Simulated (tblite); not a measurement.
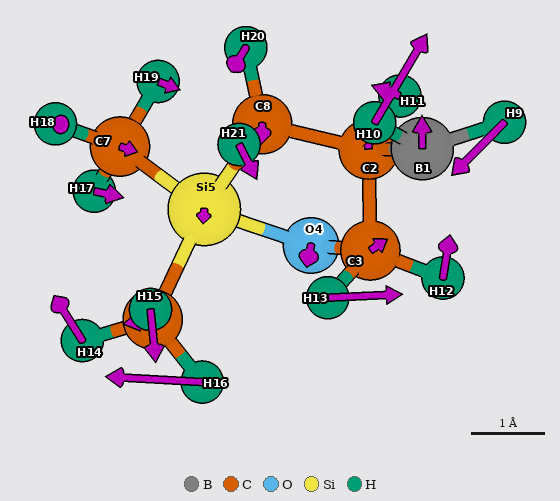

This is a relaxation of C$_{5}$H$_{13}$BOSi. The starting structure is drawn; purple arrows show the displacements, at their true length. The two geometries are superimposed by the best rigid fit.

A ball-and-stick model, seen from a free direction.

All numbers below come from tblite 0.8.0, GFN2-xTB geometry optimisation, gas phase. 

> Which element moves most?

Hydrogen: up to 1.59 Å, against 0.48 Å for boron.

> What did the optimiser do to the structure, and how much energy did it gain?

The atom that moves furthest after the best rigid fit is an H atom (1.59 Å). Largest moves by element: H 1.59 Å, B 0.48 Å, O 0.47 Å, C 0.43 Å, Si 0.24 Å. Some distances before and after: O–Si 1.740 → 1.641 Å, B–C 1.613 → 1.561 Å, C–Si 1.852 → 1.901 Å, C–H 1.128 → 1.095 Å. Among the angles between lasting bonds that change: C–O–Si 97.2° → 113.9°, B–C–C 110.5° → 119.0°, H–C–H 113.4° → 107.4°. Among other motions, torsion angles change about C–Si by about 60°, C–O by about 35°, O–Si by about 35°. Over 227 geometry steps the energy falls by 30.4 kcal/mol.

Time and hardware: the GFN2-xTB geometry optimisation behind this (21 atoms in its input) needed 2 s (wall time) on one thread of Arm Neoverse V1, with a peak memory of 0.18 GiB. The host was shared with other jobs, which can slow a run.
